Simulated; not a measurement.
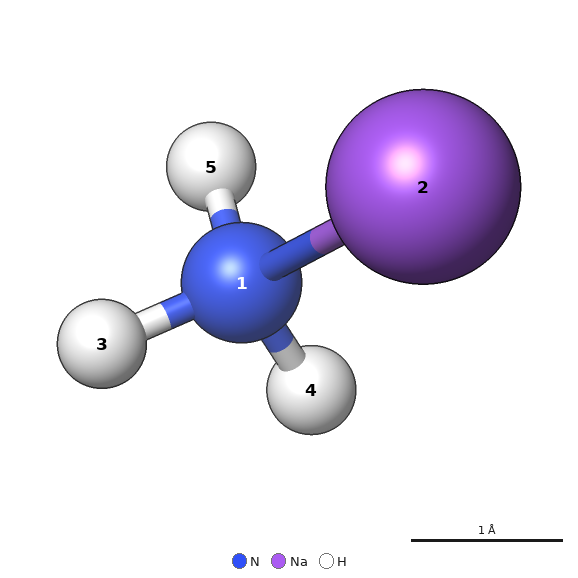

Orthographic view with a scale bar. Charge +1, singlet. The geometry was computed by an optimisation with PBE-D4/def2-SVP. No frequency run is at hand to confirm it as a minimum.

Give an XYZ file in the frame of the picture: x to the right, y up, z towards the viewer, origin at the mean of the atomic positions.

```xyz
5
H3NNa
N   -0.11  -0.06  -0.17
Na   1.10   0.58   1.72
H   -1.04  -0.46   0.03
H    0.36  -0.77  -0.75
H   -0.31   0.71  -0.83
```

The run behind this (5 atoms in its input) took 18 s on 2 threads of Intel Xeon Platinum 8488C. The host was shared, and the program was a development build.
